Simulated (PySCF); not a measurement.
C₄H₁₁O₂PSi₂ (SMILES CCC(=O)C(=O)[SiH2][SiH2]P)

Input

```
{"job": {"kind": "nmr", "xc": "PBE0", "basis": "pcSseg-1"}, "charge": 0, "multiplicity": 1}
C     -2.158552     0.282546    -1.247331
C     -1.861217     1.246642    -0.095424
C     -0.679877     0.740376     0.678871
O      0.427564     1.245680     0.645725
C     -0.859452    -0.566231     1.385309
O     -1.655635    -0.780109     2.266246
Si     0.491438    -1.829063     0.801385
Si     2.441168    -0.578167     0.544349
P      2.164421     0.760819    -1.237000
H     -1.283788     0.182160    -1.887230
H     -2.430701    -0.699251    -0.865804
H     -2.983301     0.665303    -1.843420
H     -1.638548     2.240976    -0.485534
H     -2.721231     1.292897     0.576842
H      0.412356    -2.901378     1.791646
H     -0.070903    -2.360642    -0.450075
H      3.536553    -1.521851     0.248613
H      2.855189     0.148603     1.747682
H      2.592804     1.910470    -0.614462
H      3.416563     0.530900    -1.789459
```

Command:

```sh
OMP_NUM_THREADS=1 python probes_run.py task.json out
```

Geometry: GFN2-xTB.

Computed with PBE0/pcSseg-1, SCF density, gas phase, non-relativistic in PySCF 2.14.0.

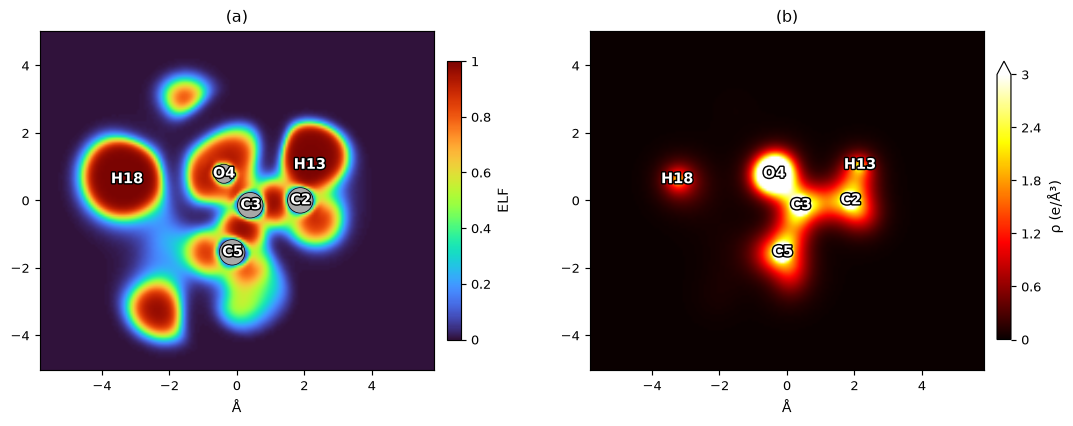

Figure 1. (a) electron localisation function; (b) total electron density on the plane of atoms O4, C3 and C5. Grey discs cover the atomic cores in the ELF map.

Question: Read the bonding off the picture.

Answer: Atoms in the plane: C, O and H. C–O (1.22 Å): the density is about 3.2 e/Å³ at the midpoint; the ELF peaks at about 0.85 between the atoms: a short, multiple covalent bond. C–C (1.50 Å): the density is about 1.8 e/Å³ at the midpoint; the ELF peaks at about 0.95 between the atoms, as expected for a shared electron pair. C–H (1.09 Å): ρ at the midpoint is about 2 e/Å³; the ELF climbs to about 1 towards the hydrogen, as it does in any bond to H (an ordinary covalent bond to hydrogen). The ELF also peaks beside O4, away from the bonds: lone-pair regions.

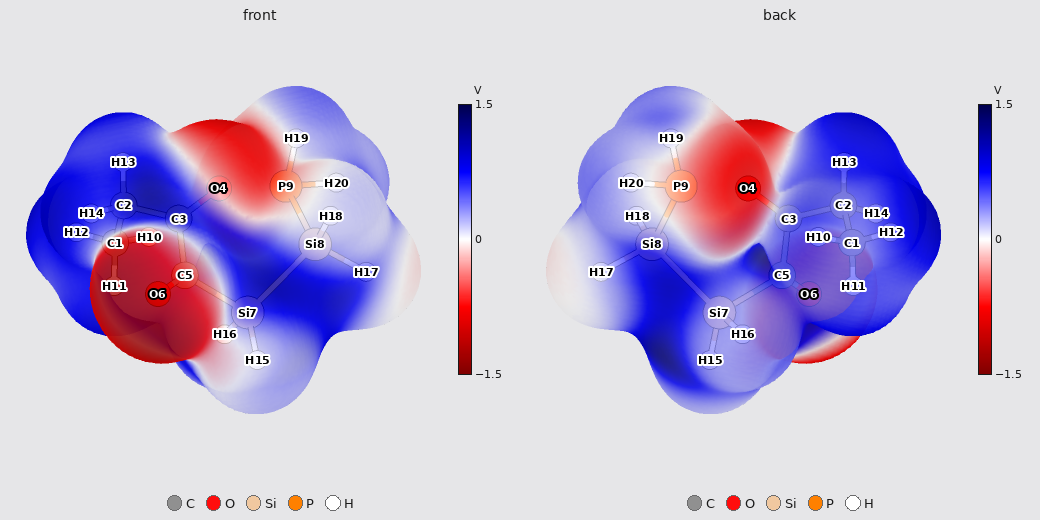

Figure 2. The molecular electrostatic potential painted on the density surface at 0.002 e/bohr³, seen from the front and from behind; the colour scale runs from red (negative) to blue (positive).

Question: Describe the electrostatic potential map.

Answer: The most negative region (about −1.3 V) lies over O6, the most positive (about +1.2 V) over C3 and Si7. O6 is a likely acceptor of a hydrogen bond.

Question: What dipole moment does the calculation give?

Answer: Its dipole moment is 1.63 D.

Timing: the PBE0/pcSseg-1 NMR shielding run behind this (20 atoms in its input) needed 83 s of wall time on one thread of Arm Neoverse V1, with a peak memory of 1 GiB. The host was shared with other jobs, which can slow a run.
